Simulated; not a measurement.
# BiPd2, from a guessed structure to a relaxed one, part 2 of 2

This structure for BiPd2 is made up. Its elements were placed in a known structure type with a cell scaled to their sizes. What cell does the guess relax to, and how far off was it?

DFT, PBE, plane-wave PAW, files of the set soft_1, scalar-relativistic, no spin, cell and ions relaxed at zero pressure; PAW set soft_1 (the session's first sound run).

So far: Set-up; Relaxing cell and atoms.

**3. Electronic structure of the relaxed cell**

A second self-consistent run takes a narrower smearing and the mesh shown in its input; the bands follow along the standard path of the relaxed lattice.

This step: DFT, PBE, plane-wave PAW, files of the set soft_1, scalar-relativistic, no spin, bands and density of states at the relaxed cell; PAW set soft_1.

Contents of input.yaml:

```yaml
crystal:
  lattice:
    - [-1.8054102996, 1.8061133803, 4.385640054]
    - [1.8054102996, -1.8061133803, 4.385640054]
    - [1.8054102996, 1.8061133803, -4.385640054]
  atoms:
    - { symbol: Bi, position: [0.0, 0.0, 0.0] }
    - { symbol: Pd, position: [0.3304277252, 0.3304277252, 0.0] }
    - { symbol: Pd, position: [0.6695722748, 0.6695722748, 0.0] }
kpoints:
  mp_grid: { grid: [12, 12, 12] }
  band_path:
    path:
      - [[0.0, 0.0, 0.0], [0.5, -0.5, 0.0], [0.5, -0.5, 0.08479965], [0.29239982, -0.29239982, 0.29239982], [0.0, 0.0, 0.0], [0.5, 0.5, -0.5], [0.70760018, 0.29239982, -0.29239982], [0.5, 0.0, 0.0], [0.75, -0.25, -0.25], [0.91520035, 0.08479965, -0.5], [0.5, 0.5, -0.5]]
      - [[0.5, -0.5, 0.0], [0.75, -0.25, -0.25]]
    npoints: 7
scf:
  occupations: { method: fermi_dirac, width: 0.03 }
  n_extra_bands: 7
hamiltonian:
  xc: pbe
  pseudopotentials: { kind: paw, paw: { folder: soft_1 } }
output:
  forces: true
  stress: true
  write_bands: true
  dos: { projected: true }
  write_density: true
  write_potential: true
  elf: true
  volumetric_format: npy
```

Started as:

```sh
$ dft run input.yaml --threads 4 --pin off --max-ram 8192MiB --backend cpu --events-out ev --progress --plain --runs-dir out
```

Numbers of over 12 decimals in the logs are rounded to 6 here.

What it wrote:

```text
[...]
Crystal: 3 atoms, lattice volume = 57.202 Å³
Basis set: ecut = 420 eV, 1083 PW (Γ), exchange–correlation on 72×72×72 points (8 copies of the dense FFT grid, shifted against one another)
Bands: 33, of which v1, the nominal top of the filled ones, is band 26 counted from 1 (25 counted from 0)
Symmetry: 8 space group operations
[...]
k-points: 280 of 1728
[...]
SCF iter   1: F=—  HF=-26349.016617 eV  |F-HF|=—  |Δ(HF+E_count)|=         —  Δρ=1.46e-1  dr2=1.71e1  ethr=3.10e-3  ⟨swp⟩=6.4  Hψ=38122  notcnv=0
[...]
SCF iter   8: F=-26345.802781 eV  HF=-26345.802781 eV  |F-HF|=6.39e-9  |Δ(HF+E_count)|=   2.59e-7  Δρ=1.01e-5  dr2=5.60e-8  ethr=1.96e-10  ⟨swp⟩=12.1  Hψ=67929  notcnv=0
SCF 1 converged in 8 iterations: F = -26345.802781 eV  dr2 = 5.60e-8
[...]
NSCF: frozen V_eff on 79 k-points
SCF converged after 8 iterations
Free energy (F): -26345.802781 eV
[...]
Internal energy: -26345.799261 eV  (E = F + TS)
E sigma→0 (E₀):  -26345.801021 eV
Entropy (-TS):   -0.003520 eV (-1.173 meV/atom)
Fermi energy:    16.637733 eV
[...]
--- Forces (eV/Å), atoms counted from 1 ---
  atom   1  Bi     0.00000000     0.00000000    -0.00000000
  atom   2  Pd     0.00000000     0.00000000     0.00332575
  atom   3  Pd     0.00000000     0.00000000    -0.00332575
  max |Σ_I F_I| component: 0.00e0 eV/Å
--- Stress (GPa, compression-positive) ---
        0.111236       0.000000       0.000000
        0.000000       0.108233       0.000000
        0.000000       0.000000      -0.290358
  P = ⅓ Tr σ = -0.0236 GPa (-0.236 kbar)
--- Band table (eV; the first three rows and the last of 280) ---
  k-point 0: bands = [... 22 lower, 14.6942, 15.5764, 16.4572, 18.3841, 20.4158, 20.4201, 21.6924, 24.1410, ... 3 higher]
  k-point 1: bands = [... 22 lower, 14.8279, 15.6150, 16.7211, 18.4039, 19.0313, 20.0736, 22.9660, 23.2877, ... 3 higher]
  k-point 2: bands = [... 22 lower, 15.0389, 15.6705, 16.6939, 18.2604, 18.5014, 19.4174, 21.9815, 22.4906, ... 3 higher]
  k-point 279: bands = [... 22 lower, 15.1680, 15.4761, 15.5439, 17.8019, 17.8091, 21.1536, 24.0679, 24.7992, ... 3 higher]
```

Wall time 6.5 s (4 threads of INTEL XEON PLATINUM 8581C at 2.10GHz (Emerald Rapids), shared host); peak memory 0.7 GiB.

The column dr2 measures how far the density is from self-consistency, as an energy; F and HF (Harris–Foulkes) agree once it is small.

Numbers from this step:

```
free energy             : -26345.8028 eV
energy at zero smearing : -26345.8010 eV
smearing term TS        : 0.003520 eV
Fermi energy            : 16.64 eV
pressure                : -0.02363 GPa
```

From bands.tsv, the bands that come nearest the Fermi level along the path, at its corners, in eV from the Fermi level:

```tsv
point	band 22	band 23	band 24	band 25	band 26	band 27	band 28	band 29
Γ	-2.17	-1.94	-1.06	-0.18	1.75	3.78	3.78	5.05
X	-1.72	-1.52	-1.43	-1.36	1.53	1.57	2.28	2.65
Y	-1.51	-1.42	-1.28	-1.17	0.59	0.59	2.66	4.57
S	-1.76	-1.52	-1.37	-1.11	-1.04	4.15	4.75	5.96
Γ	-2.17	-1.94	-1.06	-0.18	1.75	3.78	3.78	5.05
Z	-1.47	-1.47	-1.16	-1.09	1.16	1.17	4.52	7.43
S1	-1.76	-1.52	-1.37	-1.11	-1.04	4.15	4.75	5.96
N	-1.62	-1.38	-1.35	-1.13	-1.13	2.22	4.35	7.36
P	-1.43	-1.36	-1.23	-0.44	-0.44	1.42	2.70	4.79
Y1	-1.51	-1.42	-1.28	-1.17	0.59	0.59	2.66	4.57
Z	-1.47	-1.47	-1.16	-1.09	1.16	1.17	4.52	7.43
X	-1.72	-1.52	-1.43	-1.36	1.53	1.57	2.28	2.65
P	-1.43	-1.36	-1.23	-0.44	-0.44	1.42	2.70	4.79
```

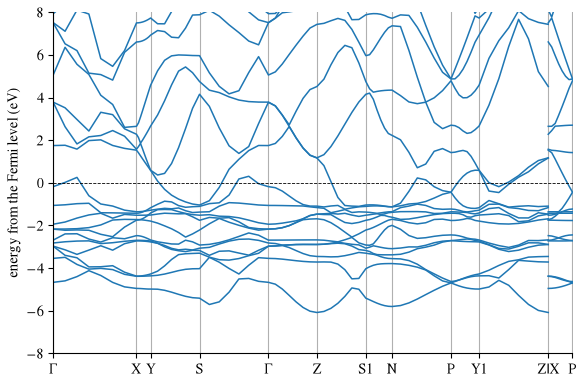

Bands along the path. 14 bands lie wholly below the window drawn.

States per cell as run, both spins, in windows of 1 eV, from dos.tsv (zero at the Fermi level):

```csv
from,to,total
-8,-7,0.00
-7,-6,0.00
-6,-5,1.16
-5,-4,2.08
-4,-3,4.93
-3,-2,5.21
-2,-1,7.32
-1,0,2.26
0,1,1.07
1,2,1.22
2,3,0.82
3,4,1.08
4,5,1.17
5,6,1.08
```

Below -8 eV lie 28.0 more states.

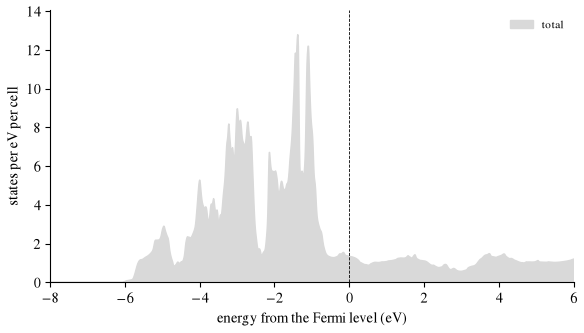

Total density of states, smoothed over about 0.04 eV.

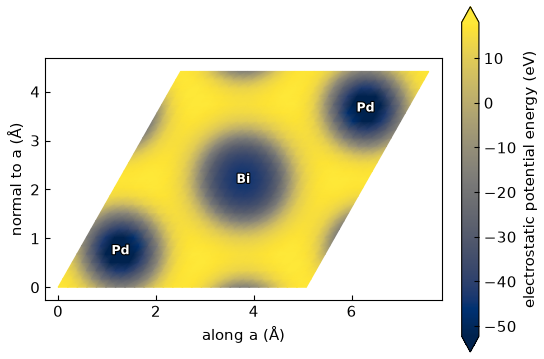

Electrostatic potential energy in the ab plane of the cell as run, not the conventional one, at fractional z = 0.000, with atoms of Bi and Pd within 0.2 Å of it. With pseudopotentials it is smooth inside the atoms' cores, unlike the true potential. The map starts off the cell's origin, so that atoms lie inside it.

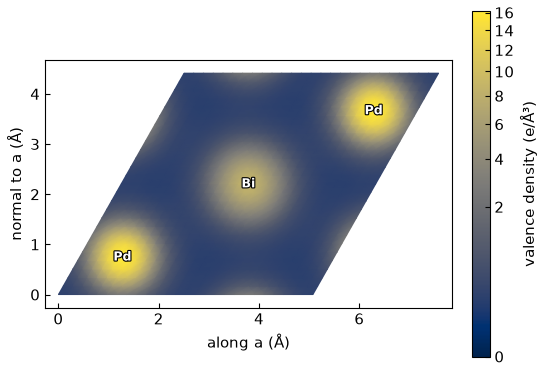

Valence density in the ab plane of the cell as run, not the conventional one, at fractional z = 0.000, with atoms of Bi and Pd within 0.2 Å of it. It is the smooth field of the valence electrons, not physical close to the nuclei. The map starts off the cell's origin, so that atoms lie inside it. The colour scale is stretched toward low values.

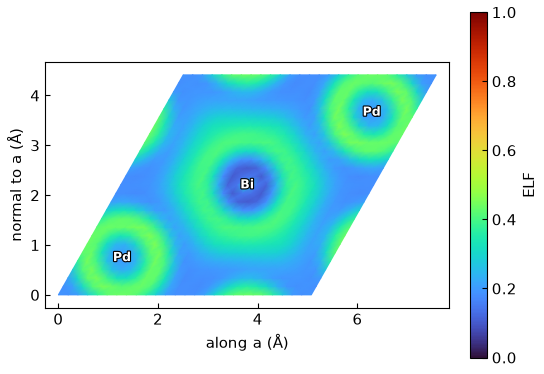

ELF in the ab plane of the cell as run, not the conventional one, at fractional z = 0.000, with atoms of Bi and Pd within 0.2 Å of it. It is the smooth field of the valence electrons, not physical close to the nuclei. The map starts off the cell's origin, so that atoms lie inside it.

**4. Outcome**

```
space group, relaxed : I4/mmm
conventional cell    : a = 3.612, b = 3.612, c = 8.771 Å; α = 90.0°, β = 90.0°, γ = 90.0°
volume per atom      : 19.07 Å³ (guess 21.01)
```

**Reading.** BiPd2 relaxes to I4/mmm with a = 3.612, b = 3.612 and c = 8.771 Å. The guessed volume was 10 % too large. The symmetry rose from Immm to I4/mmm, so the distortion of the structure type doesn't survive with these elements. Bands cross the Fermi level, so it is a metal or semimetal at this level. The electron count is odd, which forces that without spin polarisation or a larger cell. On the 12×12×12 mesh with the narrower smearing (relaxed on 10×10×10) the largest force component is 0.003 eV/Å and the largest stress component is 0.290 GPa, against the relaxation's thresholds of 0.015 eV/Å and 0.05 GPa. The cutoff wasn't tested. Spin-orbit coupling is left out, which can matter for elements this heavy. No dispersion term is used, so weakly bound directions may come out too long. The runs have no spin, and magnetism wasn't tested. Nothing here tests whether the compound is stable against decomposition.

[Logs are printed without paths, hosts, clocks, repeated set-up lines and the standing remarks that a program may print on its own settings, such as how far it seeks lower states.]

[Hosts, paths, dates, database ids (printed as entryN), source tags and the programs' standing remarks are cut or masked in the printed files.]
